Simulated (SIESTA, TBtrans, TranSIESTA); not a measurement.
# C6 chain between two Fe chains: electron transport, part 2 of 5

Aim: how much does the transmission of C6 chain between two Fe chains hang on the level of theory, and what does each level cost? The current runs along the third cell vector; the first and last atoms are layers of the leads.

SIESTA 5.4.2, TranSIESTA 5.4.2 and TBtrans 5.4.2; PBE, numerical atomic orbitals (DZP), PseudoDojo norm-conserving files converted to PSML; other levels are named step by step (the session's first sound run).

So far. Step 2 (Bulk run of the lead): SIESTA lists orbital radii in bohr. The longest on the lead's atoms, 6.58 bohr, is 3.48 Å, so two such orbitals overlap up to 6.96 Å; the nearest atoms of layers two apart are 11.30 Å apart. The projectors of the pseudopotentials let the Hamiltonian reach a little farther than the overlap.

### Step 3. Self-consistent junction, 0 V, case PBE, DZP

This step: PBE, numerical atomic orbitals (DZP), PseudoDojo norm-conserving files converted to PSML; open system by non-equilibrium Green functions (TranSIESTA 5.4.2).

The scattering region is made self-consistent with the leads attached; the density comes from a contour in the complex plane, and the charge is free to flow in or out.

DEV.fdf reads:

```
SystemLabel DEV
NumberOfAtoms 18
NumberOfSpecies 2
%block ChemicalSpeciesLabel
  1 26 Fe
  2 6 C
%endblock ChemicalSpeciesLabel
LatticeConstant 1.0 Ang
%block LatticeVectors
  9.000000 0.000000 0.000000
  0.000000 9.000000 0.000000
  0.000000 0.000000 34.640400
%endblock LatticeVectors
AtomicCoordinatesFormat Ang
%block AtomicCoordinatesAndAtomicSpecies
  4.500000 4.500000 1.130000 1
  4.500000 4.500000 3.390000 1
  4.500000 4.500000 5.650000 1
  4.500000 4.500000 7.910000 1
  4.500000 4.500000 10.170000 1
  4.500000 4.500000 12.430000 1
  4.500000 4.500000 14.135200 2
  4.500000 4.500000 15.365200 2
  4.500000 4.500000 16.705200 2
  4.500000 4.500000 17.935200 2
  4.500000 4.500000 19.275200 2
  4.500000 4.500000 20.505200 2
  4.500000 4.500000 22.210400 1
  4.500000 4.500000 24.470400 1
  4.500000 4.500000 26.730400 1
  4.500000 4.500000 28.990400 1
  4.500000 4.500000 31.250400 1
  4.500000 4.500000 33.510400 1
%endblock AtomicCoordinatesAndAtomicSpecies
%block DM.InitSpin
  1 3.00
  2 3.00
  3 3.00
  4 3.00
  5 3.00
  6 3.00
  13 3.00
  14 3.00
  15 3.00
  16 3.00
  17 3.00
  18 3.00
%endblock DM.InitSpin
XC.Functional GGA
XC.Authors PBE
PAO.BasisSize DZP
PAO.EnergyShift 0.01 Ry
PAO.SplitNorm 0.15
Mesh.Cutoff 300 Ry
ElectronicTemperature 300 K
Spin polarized
MaxSCFIterations 200
SCF.MustConverge true
SCF.DM.Tolerance 0.002
SCF.H.Tolerance 0.03 eV
TS.SCF.DM.Tolerance 0.0001
TS.SCF.H.Tolerance 2.205e-04 Ry
SCF.Mixer.Method Pulay
SCF.Mixer.Weight 0.05
SCF.Mixer.History 10
WriteMullikenPop 1
%block kgrid.MonkhorstPack
  1 0 0 0.0
  0 1 0 0.0
  0 0 5 0.0
%endblock kgrid.MonkhorstPack
%block TS.Elecs
  Left
  Right
%endblock TS.Elecs
%block TS.Elec.Left
  HS ELEC.TSHS
  chemical-potential Left
  semi-inf-direction -A3
  electrode-position 1
  bulk true
  Eta 0.0001 eV
  Out-of-core true
  tbt.Out-of-core false
%endblock TS.Elec.Left
%block TS.Elec.Right
  HS ELEC.TSHS
  chemical-potential Right
  semi-inf-direction +A3
  electrode-position end -1
  bulk true
  Eta 0.0001 eV
  Out-of-core true
  tbt.Out-of-core false
%endblock TS.Elec.Right
%block TS.ChemPots
  Left
  Right
%endblock TS.ChemPots
%block TS.ChemPot.Left
  mu V/2
  contour.eq
    begin
      C-Left
      T-Left
    end
%endblock TS.ChemPot.Left
%block TS.Contour.C-Left
  part circle
  from -110.0 eV + V/2 to -10 kT + V/2
  points 40
  method g-legendre
%endblock TS.Contour.C-Left
%block TS.Contour.T-Left
  part tail
  from prev to inf
  points 10
  method g-fermi
%endblock TS.Contour.T-Left
%block TS.ChemPot.Right
  mu -V/2
  contour.eq
    begin
      C-Right
      T-Right
    end
%endblock TS.ChemPot.Right
%block TS.Contour.C-Right
  part circle
  from -110.0 eV - V/2 to -10 kT - V/2
  points 40
  method g-legendre
%endblock TS.Contour.C-Right
%block TS.Contour.T-Right
  part tail
  from prev to inf
  points 10
  method g-fermi
%endblock TS.Contour.T-Right
TS.Elecs.Neglect.Principal true
TS.Contours.Eq.Pole 2.5 eV
%block TS.Contours.nEq
  neq
%endblock TS.Contours.nEq
%block TS.Contour.nEq.neq
  part line
  from -|V|/2 - 5 kT to |V|/2 + 5 kT
  delta 0.02 eV
  method mid-rule
%endblock TS.Contour.nEq.neq
SaveElectrostaticPotential true
DM.UseSaveDM true
SolutionMethod transiesta
TS.Voltage 0 eV
TS.SCF.dQ.Converge false
TS.Contours.nEq.Eta 0.005 eV
```

Started as:

```sh
$ OMP_NUM_THREADS=1 mpirun -n 4 siesta DEV.fdf > dzp.scf0.out
```

What it wrote:

```text
[set-up: chosen lines alone; mixer, timer, moment and ruler lines and repeats of a warning are left out throughout]
                           *  WELCOME TO SIESTA  *
reinit: Reading from file DEV.fdf
reinit: System Label: DEV
Semicore shell(s) with  8 electrons included in the valence for Fe
# WARNING: This information might be incomplete!
siesta: System type = chain
initatomlists: Number of atoms, orbitals, and projectors:     18   306   264
redata: Spin configuration                          = collinear
redata: Mesh Cutoff                                 =   300.0000 Ry
redata: Max. number of SCF Iter                     =      200
Total number of electrons:   216.000000
siesta: k-grid: Number of k-points = 3
ts: Voltage                                         =    0.0000 Volts
ts: Electronic temperature                          =  300.000000 K
ts: Solution method                                 =    BTD
ts:           >> Electrodes <<
ts: >> Left
ts:   Semi-infinite direction for electrode         = negative wrt. E3
ts:   Chemical shift                                =    0.000000 eV
ts:   Electronic temperature                        =  300.000000 K
ts:   Bulk H, S in electrode region                 =    T
ts: >> Right
ts:   Semi-infinite direction for electrode         = positive wrt. E3
ts:   Chemical shift                                =    0.000000 eV
ts:   Electronic temperature                        =  300.000000 K
ts:   Bulk H, S in electrode region                 =    T
ts:            >> Residual contour <<
ts:    Number of poles                              =   16
ts:          >> Equilibrium contour <<
 Left principal cell is perfect!
 Right principal cell is perfect!
Attempting to read DM, EDM from TSDE file... Failed...
Attempting to read DM from file... Failed...
transiesta: Initialization run using siesta
InitMesh: MESH = 96 x 96 x 384 = 3538944
InitMesh: Mesh cutoff (required, used) =   300.000   314.456 Ry
[...]
iscf     Eharris(eV)        E_KS(eV)     FreeEng(eV)     dDmax    Ef(eV) dHmax(eV)
   scf:    1   -41275.535181   -41646.875608   -41646.918133  0.964608 -2.147628 74.215132
   scf:    2   -41602.077634   -41742.622396   -41742.652863  0.677557 -1.709770 56.363127
   scf:    3   -41810.390768   -41816.772635   -41816.802515  0.427946 -2.288686 16.327066
   scf:    4   -41841.333909   -41832.593304   -41832.620481  0.134365 -2.466596  7.468193
   scf:    5   -41838.224170   -41835.927084   -41835.951321  0.052602 -2.608283  4.445913
   scf:    6   -41835.244355   -41837.008352   -41837.047985  0.078617 -2.961085  6.659607
   scf:    7   -41837.955101   -41838.193228   -41838.221888  0.053399 -3.000236  1.721061
   scf:    8   -41838.005896   -41838.239032   -41838.275704  0.030290 -3.033080  1.736543
   scf:    9   -41838.355472   -41838.416082   -41838.446986  0.027082 -3.023972  1.590044
   scf:   10   -41838.411219   -41838.449045   -41838.491797  0.031468 -3.037350  2.062809
   scf:   11   -41838.533907   -41838.494870   -41838.536593  0.007053 -3.021225  1.592668
   scf:   12   -41838.457191   -41838.550944   -41838.596660  0.023965 -2.986181  0.533574
   scf:   13   -41838.589626   -41838.575457   -41838.621842  0.009271 -2.972139  0.308003
   scf:   14   -41838.581452   -41838.579702   -41838.626463  0.003853 -2.971333  0.086097
   scf:   15   -41838.583253   -41838.581735   -41838.629181  0.005638 -2.969963  0.075614
   scf:   16   -41838.582499   -41838.582152   -41838.631624  0.008681 -2.982167  0.041794
   scf:   17   -41838.582273   -41838.582222   -41838.631743  0.000653 -2.981834  0.022433
SCF Convergence by DM+H criterion
max |DM_out - DM_in|         :     0.0006530766
max |H_out - H_in|      (eV) :     0.0224326788
SCF cycle converged after 17 iterations
[...]
*  WELCOME TO TRANSIESTA  *
[...]
transiesta: Charge distribution, target =    216.00000
Total charge                  [Q]  :    128.65491     87.34509    216.00000
Device                        [D]  :     50.79519     36.70641
Left                          [E1] :    38.58199     24.77369
Left                 / device [C1] :     0.23035      0.34631
Right                         [E2] :    38.58201     24.77395
Right                / device [C2] :     0.23035      0.34630
Other                         [O]  :      0.23502      0.39842
Excess charge                [dQ]  : -2.84217E-13
ts-q:         D        E1        C1        E2        C2         dQ    Qup-Qdn
ts-q:    87.445    63.356     0.572    63.356     0.570 -0.684E-01  0.413E+02
[...]
iscf     Eharris(eV)        E_KS(eV)     FreeEng(eV)     dDmax    Ef(eV) dHmax(eV)
ts-scf:    1   -52930.597251   -52929.835858   -52929.835858  0.033465 -2.981834  0.731702
ts-q:    87.541    63.356     0.575    63.356     0.576  0.371E-01  0.412E+02
ts-scf:    2   -52930.696658   -52930.300949   -52930.300949  0.012910 -2.981834  0.340273
ts-q:    87.510    63.356     0.573    63.356     0.572 -0.212E-03  0.412E+02
ts-scf:    3   -52929.831935   -52930.060489   -52930.060489  0.004084 -2.981834  0.120099
ts-q:    87.509    63.356     0.570    63.356     0.570 -0.458E-02  0.412E+02
ts-scf:    4   -52929.759813   -52929.909400   -52929.909400  0.001065 -2.981834  0.083002
ts-q:    87.510    63.356     0.569    63.356     0.568 -0.792E-02  0.412E+02
ts-scf:    5   -52929.626593   -52929.767438   -52929.767438  0.001082 -2.981834  0.040035
ts-q:    87.509    63.356     0.568    63.356     0.568 -0.931E-02  0.412E+02
ts-scf:    6   -52929.654155   -52929.710545   -52929.710545  0.000642 -2.981834  0.032521
ts-q:    87.506    63.356     0.571    63.356     0.571 -0.615E-02  0.412E+02
ts-scf:    7   -52929.603557   -52929.657687   -52929.657687  0.004257 -2.981834  0.013282
ts-q:    87.506    63.356     0.571    63.356     0.571 -0.673E-02  0.412E+02
ts-scf:    8   -52929.636155   -52929.646813   -52929.646813  0.000467 -2.981834  0.014688
ts-q:    87.505    63.356     0.572    63.356     0.572 -0.641E-02  0.412E+02
ts-scf:    9   -52929.650765   -52929.648848   -52929.648848  0.000724 -2.981834  0.008007
ts-q:    87.504    63.356     0.572    63.356     0.572 -0.704E-02  0.412E+02
ts-scf:   10   -52929.649053   -52929.648828   -52929.648828  0.001373 -2.981834  0.005293
ts-q:    87.505    63.356     0.572    63.356     0.572 -0.585E-02  0.412E+02
ts-scf:   11   -52929.689993   -52929.669637   -52929.669637  0.000913 -2.981834  0.009200
ts-q:    87.504    63.356     0.572    63.356     0.572 -0.671E-02  0.412E+02
ts-scf:   12   -52929.647736   -52929.658523   -52929.658523  0.000386 -2.981834  0.002360
ts-q:    87.504    63.356     0.572    63.356     0.572 -0.686E-02  0.412E+02
ts-scf:   13   -52929.655205   -52929.656836   -52929.656836  0.000143 -2.981834  0.001350
ts-q:    87.504    63.356     0.572    63.356     0.572 -0.692E-02  0.412E+02
ts-scf:   14   -52929.657826   -52929.657320   -52929.657320  0.000589 -2.981834  0.001066
ts-q:    87.504    63.356     0.572    63.356     0.572 -0.691E-02  0.412E+02
ts-scf:   15   -52929.657266   -52929.657294   -52929.657294  0.000034 -2.981834  0.000960
SCF Convergence by DM+H criterion
max |DM_out - DM_in|         :     0.0000339860
max |H_out - H_in|      (eV) :     0.0009598098
     Q(TS) - Q(dev)          :    -0.0069112376
SCF cycle converged after 15 iterations
[...]
siesta: E_KS(eV) =           -41839.1615
[...]
Max    4.182294    constrained
[...]
Max    4.182294    constrained
[...]
transiesta: Charge distribution, target =    216.00000
Total charge                  [Q]  :    128.60686     87.38623    215.99309
Device                        [D]  :     50.74665     36.75745
Left                          [E1] :    38.58199     24.77369
Left                 / device [C1] :     0.23063      0.34139
Right                         [E2] :    38.58201     24.77395
Right                / device [C2] :     0.23055      0.34133
Other                         [O]  :      0.23502      0.39842
Excess charge                [dQ]  : -6.91124E-03
[...]
siesta: Final energy (eV):
siesta:  Band Struct. =   -7009.136209
siesta:       Kinetic =   19621.125578
siesta:       Hartree =   36496.605207
siesta:         Edftu =       0.000000
siesta:       Eso     =       0.000000
siesta:    Ext. field =       0.000000
siesta:         Exch. =   -5821.172013
siesta:         Corr. =    -324.306702
siesta:     Bulk bias =       0.000000
siesta:   Exch.-corr. =   -6145.478716
siesta:  Ion-electron =  -93431.055401
siesta:       Ion-ion =    1619.641810
siesta:       Ekinion =       0.000000
siesta: D3 dispersion =       0.000000
siesta:         Total =  -41839.161522
ts:         E-dN  =       0.000000
ts:     Band Stru =   -2514.320008
ts:       Kinetic =    6974.584550
ts:      Ion-elec =  -91875.010146
ts:         Total =  -52929.657294
siesta:         Fermi =      -2.981834
siesta: Atomic forces (eV/Ang):
siesta:      1    0.000000   -0.000000   -0.312588
siesta:      2   -0.000000   -0.000000    0.287382
siesta:      3    0.000000   -0.000000   -0.193852
siesta:      4   -0.000000   -0.000000    0.378880
siesta:      5    0.000000    0.000000   -0.583514
siesta:      6   -0.000000   -0.000000   -3.528922
siesta:      7   -0.000000   -0.000000   -1.765783
siesta:      8    0.000000    0.000000    4.182275
siesta:      9   -0.000000    0.000000   -3.189410
siesta:     10    0.000000    0.000000    3.189378
siesta:     11   -0.000000    0.000000   -4.182294
siesta:     12   -0.000000   -0.000000    1.765812
siesta:     13    0.000000   -0.000000    3.528941
siesta:     14   -0.000000    0.000000    0.582740
siesta:     15    0.000000   -0.000000   -0.378900
siesta:     16    0.000000    0.000000    0.193945
siesta:     17    0.000000    0.000000   -0.287089
siesta:     18   -0.000000   -0.000000    0.312998
siesta: ----------------------------------------
siesta:    Tot    0.000000   -0.000000   -0.000000
[...]
WARNING: BASIS_ENTHALPY and BASIS_HARRIS_ENTHALPY files are deprecated. They will be removed in future releases.
[...]
Mulliken Atomic Populations:
Atom #   charge [q] valence [e]      Sz [e]  Species
     1     0.003569   15.996431    3.405978  Fe
     2     0.002132   15.997868    3.415890  Fe
     3     0.009377   15.990623    3.423615  Fe
     4     0.026516   15.973484    3.425739  Fe
     5     0.060572   15.939428    3.447893  Fe
     6     0.189926   15.810074    3.387530  Fe
     7    -0.250606    4.250606   -0.016570  C
     8    -0.008427    4.008427    0.083763  C
     9    -0.029534    4.029534    0.036610  C
    10    -0.029534    4.029534    0.036608  C
    11    -0.008426    4.008426    0.083766  C
    12    -0.250604    4.250604   -0.016573  C
    13     0.189924   15.810076    3.387532  Fe
    14     0.060657   15.939343    3.447880  Fe
    15     0.026498   15.973502    3.425658  Fe
    16     0.009255   15.990745    3.423509  Fe
    17     0.002108   15.997892    3.415876  Fe
    18     0.003507   15.996493    3.405924  Fe
-------------------------------------------
 Total     0.006911               41.220629
[...]
dhscf: Vacuum level (max, mean) =    1.533483    0.446384 eV
[...]
Job completed
Job completed
```

It took 42 s on 4 MPI ranks of Arm Neoverse V1, shared host; peak memory 1.3 GiB.

This step gave:

- orbitals: 306
- excess charge of the open region: -0.00691 e

Mulliken moment by atom:

```csv
atom,Mulliken moment (μB)
Fe1,3.41
Fe2,3.42
Fe3,3.42
Fe4,3.43
Fe5,3.45
Fe6,3.39
C7,-0.02
C8,0.08
C9,0.04
C10,0.04
C11,0.08
C12,-0.02
Fe13,3.39
Fe14,3.45
Fe15,3.43
Fe16,3.42
Fe17,3.42
Fe18,3.41
```

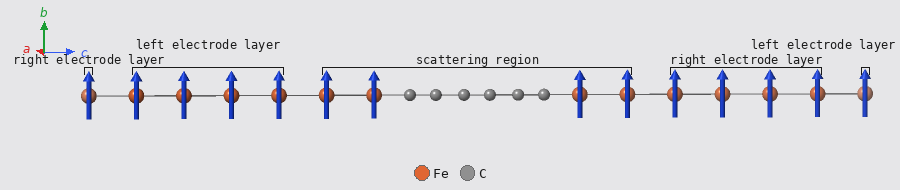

Mulliken moment as arrows, the longest 3.45 μB. Up and down stand for the sign. Arrows give size and sign along the axis of quantisation, drawn up and down the page. Some periodic images of atoms are drawn too.

The open region is not held to a fixed charge; it ends 0.0069 electron under neutrality, which is small. The largest force on an atom between the electrode layers and over 3 Å from them is 4.2 eV/Å, so this geometry lies far from its minimum at this level.

(Continued in part 3 of 5.)

[Logs are printed without paths, hosts, clocks, repeated set-up lines and the standing remarks that a program may print on its own settings, such as how far it seeks lower states.]

[Hosts, paths, dates, database ids (printed as entryN), source tags and the programs' standing remarks are cut or masked in the printed files.]

[The hand estimate by Mott's formula is printed only where it lies within 25 % of the full integral.]
